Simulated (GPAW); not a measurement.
# Core-hole calculation of the O K edge in CaO (Lime, Fm-3m)

Aim: the near-edge shape at the O K edge of CaO (Lime, Fm-3m), and what the core hole does to it.

Method: X-ray absorption from dipole matrix elements to empty bands, plane-wave PAW PBE, in GPAW 26.7.0.

## (1) The starting structure

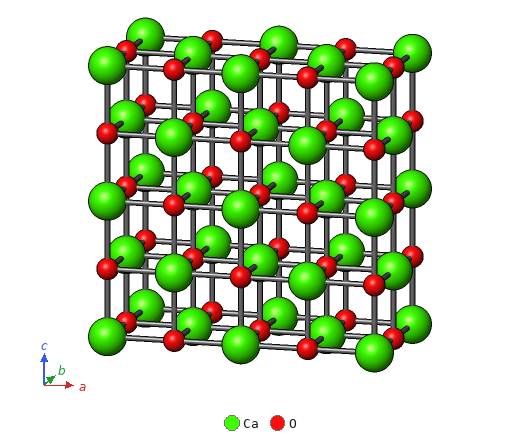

Start, viewed slightly off an axis; calcium green, oxygen red. 2×1×2 cells are drawn. This picture shows the conventional cell, with its axes. Some periodic images of atoms are drawn too.

## (2) Ground state of the crystal

The ground state comes first: it tells whether the system has a gap, which decides how the excited electron is treated.

Input file scf.py:

```python
import numpy as np
from ase import Atoms
from ase.parallel import parprint, paropen
from gpaw import GPAW, PW, FermiDirac, Mixer, MixerDif, setup_paths
from gpaw.test import gen
setup_paths.insert(0, '.')
gen('O', name='nch1s', xcname='PBE', corehole=(1, 0, 0), write_xml=True)

atoms = Atoms('CaO',
    cell=[[0, 2.4065, 2.4065],
     [2.4065, 0, 2.4065],
     [2.4065, 2.4065, 0]],
    scaled_positions=[[0, 0, 0],
     [0.5, 0.5, 0.5]],
    pbc=True)
atoms.calc = calc = GPAW(legacy_gpaw=True, mode=PW(500), xc='PBE', setups={1: 'nch1s'},
    kpts={'size': (9, 9, 9), 'gamma': True}, occupations=FermiDirac(0.05),
    charge=0, mixer=Mixer(0.1, 5, 50), maxiter=150,
    convergence={'density': 0.0001}, txt='scf.txt')
energy = atoms.get_potential_energy() + calc.get_reference_energy()
ef = calc.get_fermi_level()
out = dict(energy=energy, fermi=ef, forces=atoms.get_forces().tolist())
parprint(f'all-electron energy {energy:.4f} eV, Fermi level {ef:.4f} eV')
ev = np.array([[calc.get_eigenvalues(k, s) for k in range(len(calc.get_ibz_k_points()))] for s in range(calc.get_number_of_spins())])
out['homo'], out['lumo'], out['counts'] = ev[ev < ef].max(), ev[ev > ef].min(), sorted(set((ev < ef).sum((0, 2)).tolist()))
out['filled'] = (ev[:, 0] < ef).sum(1).tolist()
import json
with paropen('out.json', 'w') as f:
    json.dump(out, f)
```

The run is started by

```
$ OMP_NUM_THREADS=1 python scf.py
```

Numbers of over 12 decimals in the logs are rounded to 6 here.

Log:

```text
Input parameters:
  convergence: {density: 0.0001}
  kpts: {gamma: True,
         size: (9, 9, 9)}
  maxiter: 150
  mixer: {backend: pulay,
          beta: 0.1,
          method: separate,
          nmaxold: 5,
          weight: 50}
  mode: {ecut: 500.0,
         name: pw}
  occupations: {fixmagmom: False,
                name: fermi-dirac,
                width: 0.05}
  setups: {1: nch1s}
  xc: PBE

Initialize ...

[... PAW data sets ...]

Reference energy: -20551.721647  # eV

Spin-paired calculation

[... convergence settings ...]
Symmetries present (total): 48
  [... symmetry matrices ...]

729 k-points: 9 x 9 x 9 Monkhorst-Pack grid
35 k-points in the irreducible part of the Brillouin zone
       k-points in crystal coordinates                weights
   0:     0.00000000    0.00000000    0.00000000          1/729
   1:     0.11111111    0.11111111    0.00000000          6/729
   2:     0.11111111    0.11111111    0.11111111          8/729
   3:     0.22222222    0.11111111    0.11111111         12/729
   4:     0.22222222    0.22222222    0.00000000          6/729
   5:     0.22222222    0.22222222    0.11111111         24/729
   6:     0.22222222    0.22222222    0.22222222          8/729
   7:     0.33333333    0.22222222    0.11111111         24/729
   8:     0.33333333    0.22222222    0.22222222         24/729
   9:     0.33333333    0.33333333   -0.33333333         12/729
          ...
  34:     0.44444444    0.44444444    0.44444444          8/729

Wave functions: Plane wave expansion
  Cutoff energy: 500.000 eV
  Number of coefficients (min, max): 696, 725
  Pulay-stress correction: 0.000000 eV/Ang^3 (de/decut=0.000000)
  Using FFTW library
  Wavefunction extrapolation:
    Improved wavefunction reuse through dual PAW basis

Occupation numbers: Fermi-Dirac:
  width: 0.0500  # eV

Eigensolver
   Davidson(niter=2)

Densities:
  Coarse grid: 18*18*18 grid
  Fine grid: 36*36*36 grid
  Total Charge: 0.000000

Density mixing:
  Method: separate
  Backend: pulay
  Linear mixing parameter: 0.1
  old densities: 5
  Width of damping distribution: 1.1
  Damping of long wavelength oscillations: 50

[... Hamiltonian set-up ...]
Number of atoms: 2
Number of atomic orbitals: 9
Number of bands in calculation: 9
Number of valence electrons: 16
Bands to converge: occupied

... initialized

Initializing position-dependent things.

Density initialized from atomic densities
Creating initial wave functions:
  9 bands from LCAO basis set

               O

       Ca

Atomic positions and initial magnetic moments

Positions:
   0 Ca     0.000000    0.000000    0.000000    ( 0.0000,  0.0000,  0.0000)
   1 O      2.406500    2.406500    2.406500    ( 0.0000,  0.0000,  0.0000)

Unit cell:
           periodic     x           y           z      points  spacing
  1. axis:    yes    0.000000    2.406500    2.406500    18     0.1544
  2. axis:    yes    2.406500    0.000000    2.406500    18     0.1544
  3. axis:    yes    2.406500    2.406500    0.000000    18     0.1544

  Lengths:   3.403305   3.403305   3.403305
  Angles:   60.000000  60.000000  60.000000

Effective grid spacing dv^(1/3) = 0.1684

iter:   1   -13.704307
iter:   2   -13.049804   -0.43  -0.98
iter:   3   -12.628813   -0.47  -1.11
iter:   4   -12.688449   -0.95  -1.36
iter:   5   -12.684142   -2.01  -1.78
iter:   6   -12.692509   -2.42  -2.41
iter:   7   -12.685923   -2.32  -2.25
iter:   8   -12.685740c  -3.53  -2.63
iter:   9   -12.685012c  -4.05  -2.64
iter:  10   -12.686685c  -3.14  -2.88
iter:  11   -12.688032c  -3.63  -2.57
iter:  12   -12.688861c  -4.11  -2.42
iter:  13   -12.685260c  -3.29  -2.36
iter:  14   -12.685785c  -4.86  -2.86
[...]
iter:  22   -12.685001c  -7.38  -3.79
iter:  23   -12.685000c  -6.19  -3.89
iter:  24   -12.685004c  -5.70  -4.03c
iter:  25   -12.685000c  -6.23  -3.85
iter:  26   -12.685000c  -6.81  -4.15c
iter:  27   -12.685000c  -7.80c -4.26c

Converged after 27 iterations.

Dipole moment: (-0.000000, -0.000000, -0.000000) |e|*Ang

Energy contributions relative to reference atoms: (reference = -20551.721647)

Kinetic:        +11.557137
Potential:       -8.441813
External:        +0.000000
XC:             -15.198521
Entropy (-ST):   -0.000000
Local:           -0.601803
SIC:             +0.000000
--------------------------
Free energy:    -12.685000
Extrapolated:   -12.685000

Showing only first 2 kpts
 Kpt  Band  Eigenvalues  Occupancy
  0     6      4.74535    2.00000
  0     7      4.74535    2.00000
  0     8      9.43430    0.00000

  1     6      4.66196    2.00000
  1     7      4.66242    2.00000
  1     8     10.06229    0.00000

Fermi level: 5.92937

Gap: 3.750 eV
Transition (v -> c):
  (s=0, k=0, n=7, [0.00, 0.00, 0.00]) -> (s=0, k=30, n=8, [0.44, 0.44, 0.00])
Direct/indirect transitions are different
Direct gap: 4.115 eV
Transition at: (s=0, k=30, n=7, [0.44, 0.44, 0.00])

Forces in eV/Ang:
  0 Ca   -0.00000   -0.00000   -0.00000
  1 O     0.00000   -0.00000   -0.00000
Scalar-relativistic atomic PBE calculation for O (Oxygen, Z=8)
Core hole in 1s state (1s occupation: 2.0)
300 radial gridpoints.
|------------------------------------------------|
|------------------------------------------------|
[... the atom generator's iteration count ...]

Energy contributions:
-------------------------
Kinetic:      +74.889487
XC:            -8.275248
Potential:   -141.614183
-------------------------
Total:        -74.999944

state      eigenvalue         ekin         rmax
-----------------------------------------------
1s^2.0 :   -18.913699    29.145489        0.129
2s^2.0 :    -0.880545     3.220963        0.871
2p^4.0 :    -0.331818     2.539146        0.819
-----------------------------------------------
(units: Bohr and Hartree)

Generating PAW setup
Kinetic energy of the core from tauc = 58.337696
Cutoffs:
rc(s)=1.300
rc(p)=1.130
rc(d)=1.170
rc(vbar)=1.300
rc(comp)=1.260
rc(nct)=1.300

Kinetic energy of the core states: 58.290978
Charge: 0.0
Core electrons: 2.0
Valence electrons: 6.0
Pseudo-core charge: 0.000736
Shape function alpha=6.299
Pseudo-electron charge 5.680117
state    eigenvalue         norm
--------------------------------
2s(2) :    -0.880545     1.081993
*s    :     0.119455
2p(4) :    -0.331818     0.878848
*p    :     0.668182
*d    :     0.000000
--------------------------------

Diagonalizing with gridspacing h=0.050

state   all-electron     PAW
-------------------------------
2s:      -0.880545    -0.881653
2p:      -0.331818    -0.335594
*d:                    0.049820
*f:                    0.077145
-------------------------------
all-electron energy -20564.4066 eV, Fermi level 5.9294 eV
```

Elapsed: 12 s, on 1 thread of Arm Neoverse V2, shared host; peak memory 0.13 GiB.

The mesh shows a gap of 3.75 eV, so the hole is first treated in a charged cell, without the excited electron.

## (3) Spectrum without a core hole, O atom 2

Without a hole the spectrum is the empty density of states of the right symmetry on the absorber, weighted by matrix elements. It needs only the small cell and serves as the baseline. The data set with a hole of occupation 0 only carries the core orbital.

The absorber has 6 Ca at 2.41 Å (octahedral, site symmetry m-3m).

Input file xas.py:

```python
import numpy as np
from ase import Atoms
from ase.parallel import parprint, paropen
from gpaw import GPAW, PW, FermiDirac, Mixer, MixerDif, setup_paths
from gpaw.test import gen
setup_paths.insert(0, '.')
gen('O', name='nch1s', xcname='PBE', corehole=(1, 0, 0), write_xml=True)

atoms = Atoms('CaO',
    cell=[[0, 2.4065, 2.4065],
     [2.4065, 0, 2.4065],
     [2.4065, 2.4065, 0]],
    scaled_positions=[[0, 0, 0],
     [0.5, 0.5, 0.5]],
    pbc=True)
atoms.calc = calc = GPAW(legacy_gpaw=True, mode=PW(500), xc='PBE', setups={1: 'nch1s'},
    kpts={'size': (9, 9, 9), 'gamma': True}, occupations=FermiDirac(0.02),
    charge=0, mixer=Mixer(0.1, 5, 50), maxiter=150,
    convergence={'density': 0.0001}, txt='scf.txt')
energy = atoms.get_potential_energy() + calc.get_reference_energy()
ef = calc.get_fermi_level()
out = dict(energy=energy, fermi=ef, forces=atoms.get_forces().tolist())
parprint(f'all-electron energy {energy:.4f} eV, Fermi level {ef:.4f} eV')
ev = np.array([[calc.get_eigenvalues(k, s) for k in range(len(calc.get_ibz_k_points()))] for s in range(calc.get_number_of_spins())])
out['homo'], out['lumo'], out['counts'] = ev[ev < ef].max(), ev[ev > ef].min(), sorted(set((ev < ef).sum((0, 2)).tolist()))
out['filled'] = (ev[:, 0] < ef).sum(1).tolist()

from gpaw.xas import XAS
nb = int(calc.get_number_of_electrons() / 2) + 20
top = nb
nscf = calc.fixed_density(kpts={'size': (8, 8, 8), 'gamma': True},
    convergence={'eigenstates': 1.0}, txt='nscf.txt')
nscf.diagonalize_full_hamiltonian(nbands=nb)
cell = atoms.cell.array
ops = [cell.T @ U.T @ np.linalg.inv(cell.T) for U in nscf.wfs.kd.symmetry.op_scc]
filled = [8]  # bands filled in the ground state, by spin
E = np.arange(-25, 34, 0.1)
fwhm = np.interp(E, [4, 25], [0.9, 3.5])
Y, X, zero, highest = 0, 0, 1e9, 1e9
for spin in range(nscf.get_number_of_spins()):
    xas = XAS(nscf, mode='all', center=1, spin=spin)
    eps = xas.eps_kn
    d = xas.sigma_cmkn  # core-to-band dipole matrix elements, k weights included
    T = np.einsum('amkn,bmkn->abkn', d, d.conj()).real
    T = sum(np.einsum('ai,ijkn,bj->abkn', R, T, R) for R in ops) / len(ops)
    empty = np.ones_like(eps, bool) & (np.arange(nb) >= filled[spin])
    zero, highest = min(zero, eps[empty].min()), min(highest, eps[:, top - 1].min())
    lines = [(eps, T, empty)] if spin == 0 else lines + [(eps, T, empty)]
for eps, T, empty in lines:
    f = np.einsum('aakn->akn', T).reshape(3, -1)
    x = eps.ravel() - zero
    w = np.interp(x, E, fwhm) / 2.35482
    g = np.exp(-0.5 * ((E[:, None] - x) / w) ** 2) / (w * (2 * np.pi) ** 0.5)
    Y = Y + (f * empty.ravel()) @ g.T
    X = X + (f * ~empty.ravel()) @ g.T
out.update(E=E.round(2).tolist(), xas=Y.tolist(), xes=X.tolist(), zero=zero, valid=highest - zero, nk=len(eps), nb=nb)
for i in range(0, len(E), 10):
    parprint(f'{E[i]:7.2f}', *(f'{v:10.3e}' for v in Y[:, i]))
import json
with paropen('out.json', 'w') as f:
    json.dump(out, f)
```

The run is started by

```
$ OMP_NUM_THREADS=1 python xas.py
```

Log:

```text
Input parameters:
  convergence: {density: 0.0001}
  kpts: {gamma: True,
         size: (9, 9, 9)}
  maxiter: 150
  mixer: {backend: pulay,
          beta: 0.1,
          method: separate,
          nmaxold: 5,
          weight: 50}
  mode: {ecut: 500.0,
         name: pw}
  occupations: {fixmagmom: False,
                name: fermi-dirac,
                width: 0.02}
  setups: {1: nch1s}
  xc: PBE

Initialize ...

[...]
*p    :     0.668182
*d    :     0.000000
--------------------------------

Diagonalizing with gridspacing h=0.050

state   all-electron     PAW
-------------------------------
2s:      -0.880545    -0.881653
2p:      -0.331818    -0.335594
*d:                    0.049820
*f:                    0.077145
-------------------------------
all-electron energy -20564.4066 eV, Fermi level 5.5294 eV
[...]
32.00  7.075e-05  7.075e-05  7.075e-05
  33.00  7.686e-05  7.686e-05  7.686e-05
[key lines of the parts left out:]
Converged after 27 iterations.
Dipole moment: (-0.000000, -0.000000, -0.000000) |e|*Ang
Free energy:    -12.685000
Fermi level: 5.52937
```

The job ended after 38 s (1 thread; peak memory 0.2 GiB).

The O K spectrum, O atom 2, no core hole (energy from the lowest empty level; intensity scaled to a mean of 1 over the first 20 eV):

```
E (eV)  intensity
  -2.0       0.00
  -0.5       0.00
   1.0       0.23
   2.5       1.40
   4.0       2.17
   5.5       1.71
   7.0       1.73
   8.5       0.75
  10.0       1.27
  11.5       1.00
  13.0       0.69
  14.5       0.77
  16.0       0.41
  17.5       0.42
  19.0       0.43
  20.5       0.66
  22.0       1.18
  23.5       1.77
  25.0       1.70
  26.5       0.90
  28.0       0.44
  29.5       0.49
```

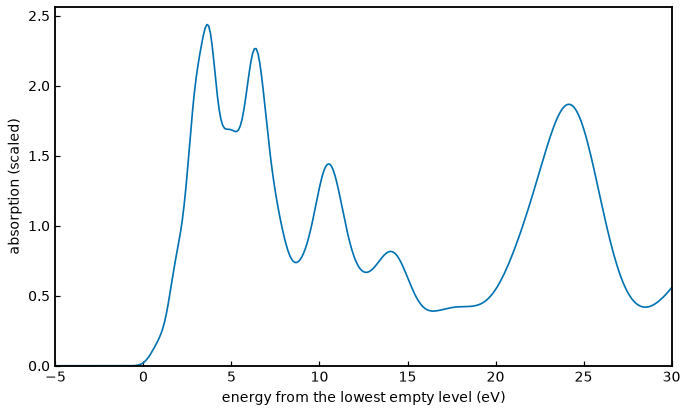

The O K edge, O atom 2, no core hole: main maxima at 3.6, 6.4 and 10.5 eV.

Main maxima below 24 eV (height): 3.6 eV (2.44), 6.4 eV (2.27), 10.5 eV (1.44) and 14.0 eV (0.82). A K edge sees empty p states on the absorber.

The same matrix elements for filled bands give the O K emission of O atom 2 (ground-state approximation; energy from the lowest empty level, largest value 1):

| E (eV) | emission |
| --- | --- |
| -24.0 | 0.00 |
| -22.5 | 0.00 |
| -21.0 | 0.00 |
| -19.5 | 0.00 |
| -18.0 | 0.00 |
| -16.5 | 0.00 |
| -15.0 | 0.00 |
| -13.5 | 0.00 |
| -12.0 | 0.00 |
| -10.5 | 0.00 |
| -9.0 | 0.00 |
| -7.5 | 0.00 |
| -6.0 | 0.19 |
| -4.5 | 0.97 |
| -3.0 | 0.01 |
| -1.5 | 0.00 |
| 0.0 | 0.00 |
| 1.5 | 0.00 |
| 3.0 | 0.00 |

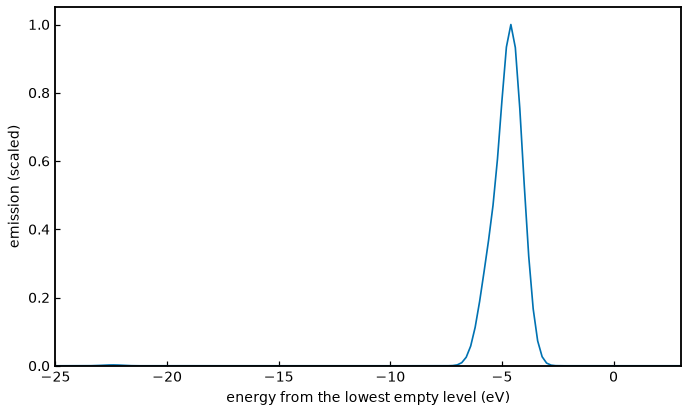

X-ray emission from the filled bands.

Emission maxima: -4.6 eV (1.00).

## (4) Supercell without a hole, the energy reference

The photon energy needs a difference of total energies, so the cell and mesh of the coming hole run are first run without a hole.

scf.py: that of step 2 with these lines changed.

```diff
@@ -8,11 +8,21 @@
 
-atoms = Atoms('CaO',
-    cell=[[0, 2.4065, 2.4065],
-     [2.4065, 0, 2.4065],
-     [2.4065, 2.4065, 0]],
+atoms = Atoms('Ca6O6',
+    cell=[[4.813, -2.4065, 2.4065],
+     [2.4065, 2.4065, 4.813],
+     [-2.4065, -4.813, 2.4065]],
     scaled_positions=[[0, 0, 0],
-     [0.5, 0.5, 0.5]],
+     [0.33333333, 0.33333333, 0],
+     [0.16666667, 0.16666667, 0.5],
+     [0.66666667, 0.66666667, 0],
+     [0.5, 0.5, 0.5],
+     [0.83333333, 0.83333333, 0.5],
+     [0.08333333, 0.58333333, 0.75],
+     [0.41666667, 0.91666667, 0.75],
+     [0.25, 0.75, 0.25],
+     [0.75, 0.25, 0.75],
+     [0.58333333, 0.08333333, 0.25],
+     [0.91666667, 0.41666667, 0.25]],
     pbc=True)
-atoms.calc = calc = GPAW(legacy_gpaw=True, mode=PW(500), xc='PBE', setups={1: 'nch1s'},
-    kpts={'size': (9, 9, 9), 'gamma': True}, occupations=FermiDirac(0.05),
+atoms.calc = calc = GPAW(legacy_gpaw=True, mode=PW(500), xc='PBE', setups={6: 'nch1s'},
+    kpts={'size': (4, 4, 3), 'gamma': True}, occupations=FermiDirac(0.02),
     charge=0, mixer=Mixer(0.1, 5, 50), maxiter=150,
```

The run is started by

```
$ OMP_NUM_THREADS=1 python scf.py
```

Log:

```text
Input parameters:
  convergence: {density: 0.0001}
  kpts: {gamma: True,
         size: (4, 4, 3)}
  maxiter: 150
  mixer: {backend: pulay,
          beta: 0.1,
          method: separate,
          nmaxold: 5,
          weight: 50}
  mode: {ecut: 500.0,
         name: pw}
  occupations: {fixmagmom: False,
                name: fermi-dirac,
                width: 0.02}
  setups: {6: nch1s}
  xc: PBE

Initialize ...

[...]
2s(2) :    -0.880545     1.081993
*s    :     0.119455
2p(4) :    -0.331818     0.878848
*p    :     0.668182
*d    :     0.000000
--------------------------------

Diagonalizing with gridspacing h=0.050

state   all-electron     PAW
-------------------------------
2s:      -0.880545    -0.881653
2p:      -0.331818    -0.335594
*d:                    0.049820
*f:                    0.077145
-------------------------------
all-electron energy -123386.4420 eV, Fermi level 5.5292 eV
[key lines of the parts left out:]
Converged after 23 iterations.
Dipole moment: (-0.000000, 0.000000, -0.000000) |e|*Ang
Free energy:    -76.112714
Fermi level: 5.52922
```

The job ended after 3 min (1 thread; peak memory 0.37 GiB).

Reference energy: -123386.442 eV with the cores included.

(Part 1 of 2 ends here.)

[Banner, clock and machine lines of the logs are left out without a mark of their own.]

[Logs are printed without paths, hosts, clocks, repeated set-up lines and the standing remarks that a program may print on its own settings, such as how far it seeks lower states.]

[Hosts, paths, dates, database ids (printed as entryN), source tags and the programs' standing remarks are cut or masked in the printed files.]

[Lists of maxima count a maximum above −3 eV only where it reaches 4 % of the highest in the window and stands out from its surroundings by 2 % of it (1.5 % where it reaches 55 %); shoulders and weaker maxima are passed over, and of the rest the first, up to two pre-edge ones and the few strongest are named.]
